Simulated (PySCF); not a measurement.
**C3H5N (SMILES C[C@H]1C=N1): density, localisation and related maps**

The calculation's input:

```
{"job": {"kind": "nmr", "xc": "PBE0", "basis": "pcSseg-1"}, "charge": 0, "multiplicity": 1}
C     -1.093445    -0.157351    -0.097769
C      0.257136     0.527447     0.026984
C      1.543693    -0.201508     0.206851
N      1.244755     0.058511    -1.019322
H     -1.565393    -0.448527     0.837233
H     -1.792346     0.500232    -0.656371
H     -1.047518    -1.080629    -0.684741
H      0.369457     1.573332     0.324770
H      2.156942    -0.708511     0.926813
```

Run with:

```sh
OMP_NUM_THREADS=1 python probes_run.py task.json out
```

Geometry: GFN2-xTB, normal-mode sample at 300 K.

Method: PBE0/pcSseg-1, SCF density, gas phase, non-relativistic (PySCF 2.14.0).

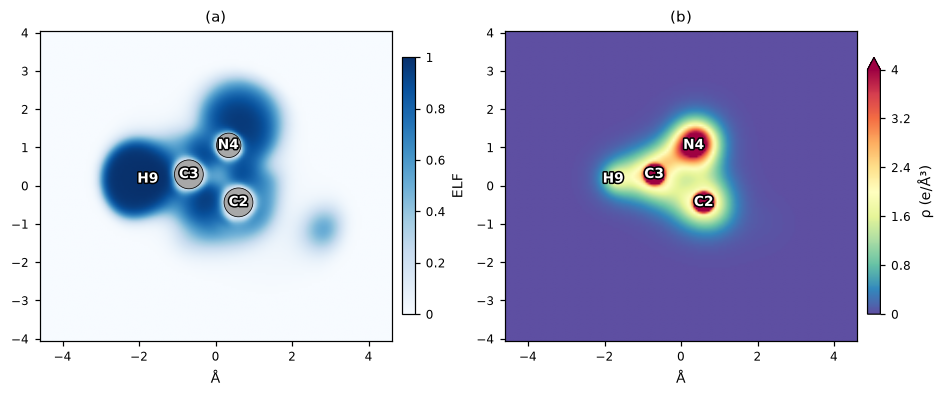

Figure 1. (a) ELF; (b) electron density on the plane of atoms C2, C3 and N4. Grey discs cover the atomic cores in the ELF map.

Q: Describe what can be read from this map.

A: Atoms in the plane: C, N and H. C–N (1.29 Å): the density is about 2.6 e/Å³ at the midpoint; the ELF peaks at about 0.85 between the atoms; a covalent bond. C–C (1.49 Å): ρ is about 1.6 e/Å³ halfway; the ELF peaks at about 0.80 between the atoms, as expected for a covalent bond. C–H (1.07 Å): ρ at the midpoint is about 2 e/Å³; the ELF climbs to about 1 towards the hydrogen, as it does in any bond to H; a covalent bond by its length. The ELF also peaks beside N4, away from the bonds: lone-pair regions.

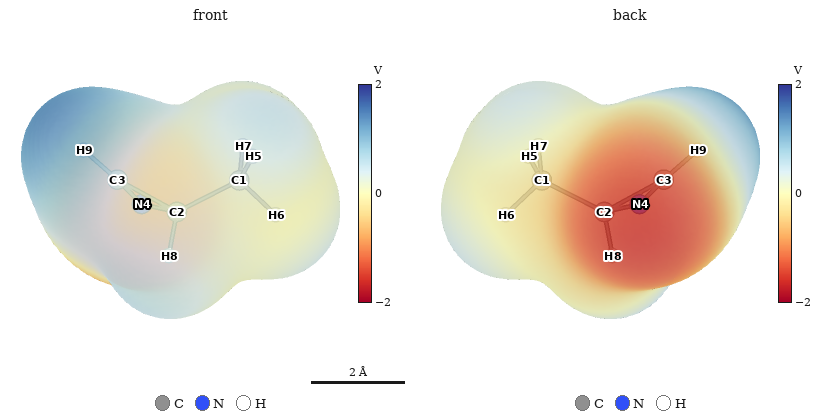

Figure 2. The molecular electrostatic potential painted on the density surface at 0.001 e/bohr³, seen from the front and from behind; red is negative and blue positive.

Q: Where is the surface potential most negative and most positive?

A: The most negative region (about −1.6 V) lies over N4, the most positive (about +1.4 V) over H9. N4 is a likely acceptor of a hydrogen bond.

Time and hardware: the PBE0/pcSseg-1 NMR shielding run behind this (9 atoms in its input) took 5.7 s of wall time on one thread of Arm Neoverse V2, with a peak memory of 0.42 GiB. The host was shared with other jobs, which can slow a run.
